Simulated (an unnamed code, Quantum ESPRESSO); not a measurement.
# graphene, 1 layer, rectangular cell: the energy at a withheld member of a series

**Set-up.** Quantum ESPRESSO 7.5, PBE, GBRV ultrasoft. Cell and atoms are first relaxed; each strained cell is then held, the other axis too, and the atoms relax in it. A periodic run with 15 Å of vacuum in the starting cell gives the vacuum levels, and bands follow along a path. The series steps strain along the second axis. Energies count from the lowest.

| strain along the second axis | energy (eV) |
| --- | --- |
| -4 % | 0.1928 |
| -3 % | 0.1058 |
| -2 % | 0.0457 |
| 0 % | 0.0000 |
| 1 % | 0.0102 |
| 2 % | 0.0417 |
| 3 % | 0.0941 |
| 4 % | 0.1662 |

To predict: What is the energy at −1 %?

**Fit.** The rows at -2 % and 0 % give a slope of (0.0000 − (0.0457))/(0 − (−2)) = −0.02285, so a straight line gives 0.0228 eV. A parabola through these and the row at -3 % gives 0.0104 eV.

**The withheld run.** 0.0110 eV. The line misses by +0.0118 and the parabola by −0.0006 eV. The parabola does better.

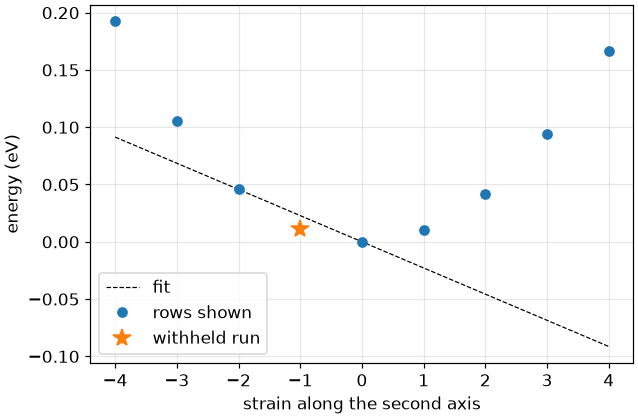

The rows shown, the fit and the withheld run.

Caveats: Semilocal gaps are too small; the 1×1 cell can't ripple over many cells under compression as a free sheet would. No spin-orbit coupling.

Wall times in the study that this comes from, which may hold more runs than are used here (PBE, C, 4 atoms), all on 4 MPI ranks of Intel Xeon Platinum 8488C (Sapphire Rapids), shared host:

| program | run | k-mesh | cutoff | runs | wall time |
| --- | --- | --- | --- | --- | --- |
| Quantum ESPRESSO's pw.x | relaxation of atoms | 12×8×1 | 50 Ry | 9 | 12 to 26 s each |
| Quantum ESPRESSO's pw.x | SCF | 12×8×1 | 40 Ry | 9 | 7.4 to 9.2 s each |
| Quantum ESPRESSO's pp.x | post-processing | – | – | 9 | 1.2 to 1.3 s each |
| Quantum ESPRESSO's pw.x | bands at fixed density | – | 40 Ry | 9 | 7.9 to 9.9 s each |

Each time is that of one step. Some steps read the files of earlier runs, which need not all be listed here.
